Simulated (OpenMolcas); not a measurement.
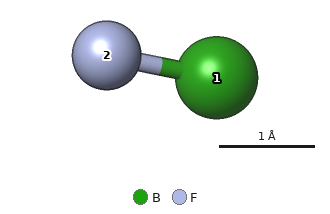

**Figure 1.** The structure as given in the input (ball-and-stick view, seen at a tilt; atoms are numbered from 1 in the order of the input).

Excited-state calculation of BF (part 1 of 3)

BF (13768-60-0), SMILES [B]F, computed with CASPT2/cc-pVTZ (OpenMolcas 26.06).

Some settings of this run were made unusual or wrong on purpose. The geometry comes from this level: PBE0-D4/def2-TZVP.

**The input**
```
&GATEWAY
  Coord
  2
  angstrom
  B        0.000000       0.000000      -0.009350
  F        0.000000       0.000000       1.253740
  Basis = cc-pVTZ
  Group = NoSym

&SEWARD

&RASSCF
  FileOrb = $CurrDir/step2.RasOrb
  Spin = 1
  Nactel = 10 0 0
  Inactive = 2
  Ras2 = 8
  CIRoot = 3 3 1
  OrbListing = Nothing

&CASPT2
  Multistate = all
  Shift = -0.5
```

Run as:
```bash
export MOLCAS_MEM=1860
pymolcas step13.input > step13.log
```

**Log**
```
--- Start Module: gateway ---

                                              &GATEWAY

                       available to each process: 1.9 GB of memory, 1 thread

++    Symmetry information:
      ---------------------

                    Character Table for C1

                             E
                    a        1  x, y, xy, Rz, z, xz, Ry, yz, Rx, I
--

++    Basis set information:
      ----------------------

      Basis set label: B.CC-PVTZ.........

      Electronic valence basis set:
      ------------------
      Associated Effective Charge   5.000000 au
      Associated Actual Charge      5.000000 au
      Nuclear Model: Point charge

      Shell  nPrim  nBasis  Cartesian Spherical Contaminant
         s      10       4        X
         p       5       3        X
         d       2       2                 X
         f       1       1                 X

      Basis set label: F.CC-PVTZ.........

      Electronic valence basis set:
      ------------------
      Associated Effective Charge   9.000000 au
      Associated Actual Charge      9.000000 au
      Nuclear Model: Point charge

      Shell  nPrim  nBasis  Cartesian Spherical Contaminant
         s      10       4        X
         p       5       3        X
         d       2       2                 X
         f       1       1                 X
--

++    Molecular structure info:
      -------------------------

                    ************************************************
                    **** Cartesian Coordinates / bohr, angstrom ****
                    ************************************************

     Center  Label                x              y              z                     x              y              z
        1      B1               0.000000       0.000000      -0.017669              0.000000       0.000000      -0.009350
        2      F2               0.000000       0.000000       2.369225              0.000000       0.000000       1.253740
--

            Nuclear Potential Energy             18.85295147 au

--- Stop Module: gateway /rc=_RC_ALL_IS_WELL_ ---

--- Start Module: seward ---

                                              &SEWARD

                       available to each process: 1.9 GB of memory, 1 thread

               SEWARD will generate:
                  Multipole Moment integrals up to order  2
                  Kinetic Energy integrals
                  Nuclear Attraction integrals (point charge)
                  One-Electron Hamiltonian integrals
                  Velocity integrals
                  Orbital angular momentum around (  0.0000   0.0000   1.4935 )
                  Velocity quadrupole around (  0.0000   0.0000   1.4935 )
                  Two-Electron Repulsion integrals

                   Integrals are discarded if absolute value <: 1.00E-14
                   Integral cutoff threshold is set to       <: 1.00E-16

            Nuclear Potential Energy             18.85295147 au

      Basis set specifications :
      Symmetry species         a
      Basis functions           60

--- Stop Module: seward /rc=_RC_ALL_IS_WELL_ ---
--- Module seward spent 2 seconds ---

--- Start Module: rasscf ---

                                              &RASSCF

                       available to each process: 1.9 GB of memory, 1 thread

      Header of the ONEINT file:
      --------------------------

      OrdInt status: non-squared

      Cartesian coordinates in angstrom:
      -----------------------------------------------------
      No.  Label        X            Y            Z
      -----------------------------------------------------
       1   B1         0.00000000   0.00000000  -0.00935000
       2   F2         0.00000000   0.00000000   1.25374000
      -----------------------------------------------------
      Nuclear repulsion energy =   18.85295147

++    Wave function specifications:
      -----------------------------

      Number of closed shell electrons           4
      Number of electrons in active shells      10
      Max number of holes in RAS1 space          0
      Max nr of electrons in RAS3 space          0
      Number of inactive orbitals                2
      Number of active orbitals                  8
      Number of secondary orbitals              50
      Spin quantum number                      0.0
      State symmetry                             1
--

++    Orbital specifications:
      -----------------------

      Symmetry species                           1
                                                 a
      Frozen orbitals                            0
      Inactive orbitals                          2
      Active orbitals                            8
      RAS1 orbitals                              0
      RAS2 orbitals                              8
      RAS3 orbitals                              0
      Secondary orbitals                        50
      Deleted orbitals                           0
      Number of basis functions                 60
--

++    CI expansion specifications:
      ----------------------------

      Number of CSFs                          1176
      Number of spin combinations             1596
      Number of determinants                  3136
      Number of root(s) required                 3
      Root chosen for geometry opt.              3
      CI roots used                              1     2     3
      weights                                0.333 0.333 0.333
      highest root included in the CI            3
      max. size of the explicit Hamiltonian    200
--

++    Optimization specifications:
      ----------------------------

      RASSCF algorithm: Conventional
      Maximum number of macro iterations       200
      Maximum number of SX iterations          100
      Threshold for RASSCF energy            1.000E-08
      Threshold for max MO rotation          1.000E-01
      Threshold for max BLB element          1.000E-04
      Level shift parameter                  5.000E-01
      Make Quasi-Newton update
--

      The MO-coefficients are taken from the file:
      step2.RasOrb
      Title: RASSCF average (pseudo-natural) orbitals

      Total molecular charge    0.00

      ************************************************************************************************************************
      *                                            Wave function control section                                             *
      ************************************************************************************************************************

                                         RASSCF iterations: Energy and convergence statistics
                                         ----------------------------------------------------

          iter iter root      energy       change     param      element    value   shift minimum  type update hh:mm:ss
 Nr of preliminary CI iterations:   5
        1   1    5    0  -124.04727474    0.00E+00  -3.81E-04    7  40 1 -6.79E-05   0.14   0.00    SX    NO    0:00:00
        2   1    4    0  -124.04727476   -2.05E-08* -8.10E-05    4  44 1 -1.31E-05   0.14   0.00    SX    NO    0:00:00
        3   1    4    0  -124.04727476   -1.52E-09  -1.93E-05    4  20 1  3.17E-06   0.14   0.00    SX    NO    0:00:00
        4   6    4    0  -124.04727581   -1.05E-06* -3.58E-04    7  40 1  5.51E-05   0.14   0.00    SX    NO    0:00:00
        5   3    4    0  -124.04727582   -1.16E-08* -1.63E-04    7  40 1  1.39E-05   0.14   1.54    QN   YES    0:00:00
        6   2    3    0  -124.04727582   -2.36E-09  -2.26E-05    1  10 1  4.56E-06   0.14   1.09    QN   YES    0:00:00
      Convergence after  6 iterations
        7   1    3    0  -124.04727582   -1.19E-10  -2.26E-05    7  40 1 -2.36E-06   0.14   1.09    QN   YES    0:00:00

      ************************************************************************************************************************
                                                      Wave function printout:
                       occupation of active orbitals, and spin coupling of open shells (u,d: Spin up or down)
      ************************************************************************************************************************

      Note: transformation to natural orbitals
      has been made, which may change the order of the CSFs.

      printout of CI-coefficients larger than  0.05 for root  1
      energy=    -124.213173
      conf/sym  11111111     Coeff  Weight
             1  22222000   0.97327 0.94725
             3  22220200  -0.10605 0.01125
             6  22220020  -0.10605 0.01125
           245  20222002  -0.05232 0.00274

      printout of CI-coefficients larger than  0.05 for root  2
      energy=    -123.964327
      conf/sym  11111111     Coeff  Weight
             2  2222ud00  -0.16907 0.02858
             4  2222u0d0   0.96885 0.93866
           248  2022u0d2  -0.05873 0.00345

      printout of CI-coefficients larger than  0.05 for root  3
      energy=    -123.964327
      conf/sym  11111111     Coeff  Weight
             2  2222ud00  -0.96885 0.93866
             4  2222u0d0  -0.16907 0.02858
           246  2022ud02   0.05873 0.00345

      Natural orbitals and occupation numbers for root  1
      sym 1:   1.999665   1.982455   1.985948   1.985948   1.943029   0.041566   0.041566   0.019823

      Natural orbitals and occupation numbers for root  2
      sym 1:   1.999183   1.974080   1.989340   1.981915   1.002730   0.021497   1.009502   0.021754

      Natural orbitals and occupation numbers for root  3
      sym 1:   1.999183   1.974080   1.981915   1.989340   1.002730   1.009502   0.021497   0.021754

      ************************************************************************************************************************
      *                                                    Final results                                                     *
      ************************************************************************************************************************

++    Final optimization conditions:
      ------------------------------

      Average CI energy                            -124.04727582
      RASSCF energy for state  3                   -123.96432700
      Super-CI energy                                -0.00000000
      RASSCF energy change                            0.00000000
      Max change in MO coefficients               5.557E-05
      Max non-diagonal density matrix element    -2.255E-05
      Maximum BLB matrix element                 -2.361E-06
      (orbital pair   7,  40 in symmetry   1)
      Norm of electronic gradient            1.233E-01
--

      Final state energy(ies):
      ------------------------

::    RASSCF root number  1 Total energy:   -124.21317347
::    RASSCF root number  2 Total energy:   -123.96432700
::    RASSCF root number  3 Total energy:   -123.96432700
      Von Neumann Entropy (Root   1) =  0.37181

      Mulliken population analysis for root number:  1
      -----------------------------------------------

++    Molecular charges:
      ------------------

      Mulliken charges per centre
      ---------------------------

                B1      F2
      Total    4.9561  9.0439

      N-E      0.0439 -0.0439

      Total electronic charge=   14.000000

      Total            charge=   -0.000000
--

      Expectation values of various properties for root number:  1
      -----------------------------------------------------------

++    Molecular properties:
      ---------------------

      Charge (e):
                      =   -0.0000
      Dipole Moment (debye):
      Origin of the operator (angstrom)=    0.0000    0.0000    0.7903
                   X= -4.4160E-10               Y=  8.9435E-10               Z=  1.6832E+00           Total=  1.6832E+00
      Quadrupole Moment (debye*angstrom):
      Origin of the operator (angstrom)=    0.0000    0.0000    0.7903
                  XX= -1.0235E+01              XY= -1.6947E-13              XZ=  4.0473E-10              YY= -1.0235E+01
                  YZ= -8.2189E-10              ZZ= -1.5342E+01
      In traceless form (debye*angstrom)
                  XX=  2.5535E+00              XY= -2.5421E-13              XZ=  6.0709E-10              YY=  2.5535E+00
                  YZ= -1.2328E-09              ZZ= -5.1070E+00
--

      Von Neumann Entropy (Root   2) =  1.17831

      Mulliken population analysis for root number:  2
      -----------------------------------------------

++    Molecular charges:
      ------------------

      Mulliken charges per centre
      ---------------------------

                B1      F2
      Total    5.0150  8.9850

      N-E     -0.0150  0.0150

      Total electronic charge=   14.000000

      Total            charge=   -0.000000
--

      Expectation values of various properties for root number:  2
      -----------------------------------------------------------

++    Molecular properties:
      ---------------------

      Charge (e):
                      =   -0.0000
      Dipole Moment (debye):
      Origin of the operator (angstrom)=    0.0000    0.0000    0.7903
                   X=  4.2088E-11               Y= -1.5191E-09               Z= -1.0928E-01           Total=  1.0928E-01
      Quadrupole Moment (debye*angstrom):
      Origin of the operator (angstrom)=    0.0000    0.0000    0.7903
                  XX= -1.0696E+01              XY= -1.3033E+00              XZ=  5.4355E-10              YY= -1.3127E+01
                  YZ=  3.8635E-09              ZZ= -1.1376E+01
      In traceless form (debye*angstrom)
                  XX=  1.5558E+00              XY= -1.9550E+00              XZ=  8.1533E-10              YY= -2.0915E+00
                  YZ=  5.7953E-09              ZZ=  5.3572E-01
--

      Von Neumann Entropy (Root   3) =  1.17831

      Mulliken population analysis for root number:  3
      -----------------------------------------------

++    Molecular charges:
      ------------------

      Mulliken charges per centre
      ---------------------------

                B1      F2
      Total    5.0150  8.9850

      N-E     -0.0150  0.0150

      Total electronic charge=   14.000000

      Total            charge=   -0.000000
--

      Expectation values of various properties for root number:  3
      -----------------------------------------------------------

++    Molecular properties:
      ---------------------

      Charge (e):
                      =   -0.0000
      Dipole Moment (debye):
      Origin of the operator (angstrom)=    0.0000    0.0000    0.7903
                   X=  1.2723E-09               Y= -1.1485E-09               Z= -1.0928E-01           Total=  1.0928E-01
      Quadrupole Moment (debye*angstrom):
      Origin of the operator (angstrom)=    0.0000    0.0000    0.7903
                  XX= -1.3127E+01              XY=  1.3033E+00              XZ= -3.7231E-09              YY= -1.0696E+01
                  YZ=  2.5795E-09              ZZ= -1.1376E+01
      In traceless form (debye*angstrom)
                  XX= -2.0915E+00              XY=  1.9550E+00              XZ= -5.5846E-09              YY=  1.5558E+00
                  YZ=  3.8692E-09              ZZ=  5.3572E-01
--

      Average orbitals are written to the RASORB file
      Natural orbitals for root   1 are written to the RASORB.1 file
      Natural orbitals for root   2 are written to the RASORB.2 file
      Natural orbitals for root   3 are written to the RASORB.3 file
      Spin density orbitals for root   1 are written to the SPDORB.1 file
      Spin density orbitals for root   2 are written to the SPDORB.2 file
      Spin density orbitals for root   3 are written to the SPDORB.3 file

--- Stop Module: rasscf /rc=_RC_ALL_IS_WELL_ ---
           step13.SpdOrb.1 step13.SpdOrb.2 step13.SpdOrb.3 xmldump
--- Module rasscf spent 4 seconds ---

--- Start Module: caspt2 ---

                                              &CASPT2

                       available to each process: 1.9 GB of memory, 1 thread

++    Wave function specifications:
      -----------------------------

      Number of closed shell electrons           0
      Number of electrons in active shells      10
      Max number of holes in RAS1 space          0
      Max number of electrons in RAS3 space      0
      Number of inactive orbitals                0
      Number of active orbitals                  8
      Number of secondary orbitals              50
      Spin quantum number                      0.0
      State symmetry                             1
      Number of CSFs                          1176
      Number of CASSCF root(s) available         3
      CASPT2 state passed to geometry opt.       3
      A file JOBMIX will be created
      This is a MULTI-STATE CASSCF reference
      Number of CI roots used                    3
      These are:                                 1   2   3
      Off-diagonal elements of Heff are computed
--

++    Orbital specifications:
      -----------------------

      Symmetry species                           1
                                                 a
      Frozen orbitals                            2
      Inactive orbitals                          0
      Active orbitals                            8
      Secondary orbitals                        50
      Deleted orbitals                           0
      Number of basis functions                 60
--

++    CASPT2 specifications:
      ----------------------

      Type of calculation                        MS-CASPT2
      Fock operator                              state-specific
      IPEA shift                                 0.25
      Real shift                                -0.50
      Imaginary shift                            0.00
      The input orbitals will be transformed to quasi-canonical
--

--------------------------------------------------------------------------------
 Estimated memory requirements:
  POLY3 :                   384302
  RHS:                      439256
  SIGMA :                   433600
  PRPCTL:                        0
 Available workspace:    232475960
```

The OpenMolcas run behind this (2 atoms in its input) needed 13 s on one thread of AMD EPYC 7R43 (Zen 3). The host was shared with other jobs.
